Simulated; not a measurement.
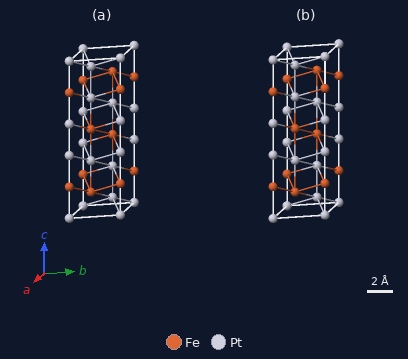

The structure of solid Fe2Pt3 (a generated structure, set up in R-3m) (coarse preliminary run) before (left) and after (right) a relaxation, at one scale.

Style: ball-and-stick. Shown: the conventional cell (3 times the calculation's cell), slightly off an axis. Lengths and directions refer to the drawn axes.

All numbers below come from DFT PBE, scalar-relativistic, plane waves, PAW. Set-up: plane-wave cutoff 420 eV; k-point mesh 6 × 6 × 6; occupations gaussian; smearing width 0.1 eV; collinear spin; cell and atoms relaxed; force threshold 0.04 eV/Å; at most 70 steps.

> Describe what moved and what it gained.

The largest moves relative to the cell, 0.009 Å, are those of Fe atoms. By element the largest moves are Fe 0.009 Å, Pt 0.002 Å. The drawn cell changes as follows: a = b 4.314 → 4.374 Å (+1.4 %), c 13.209 → 13.336 Å (+1.0 %); the volume changes by +3.8 %. Some distances before and after: Fe–Fe 2.642 → 2.683 Å, Pt–Pt 2.642 → 2.678 Å, Fe–Pt 2.642 → 2.676 Å. The space group stays R-3m (No. 166). Over 3 accepted moves (4 points after the start) the energy falls by 67.7 meV per cell of the calculation. Largest force component: 0.08 eV/Å at the start, 0.028 eV/Å at the end. Pressure: 8.14 GPa at the start and 0.04 GPa at the end. At 1 point the geometry stayed and the basis and grid were re-selected for the new cell (energy shift of 1.2 meV per cell of the calculation at most each time).

Time and hardware: the PBE cell relaxation behind this (5 atoms in its input) took 9.6 s of wall time on 4 threads of AMD EPYC 9R45 (Zen 5), with a peak memory of 0.61 GiB. The command was `dft run input.yaml --threads 4 --pin off --max-ram 8192MiB --backend cpu --events-out ev --progress --plain --runs-dir out`. The host was shared with other jobs. The program was a development build.
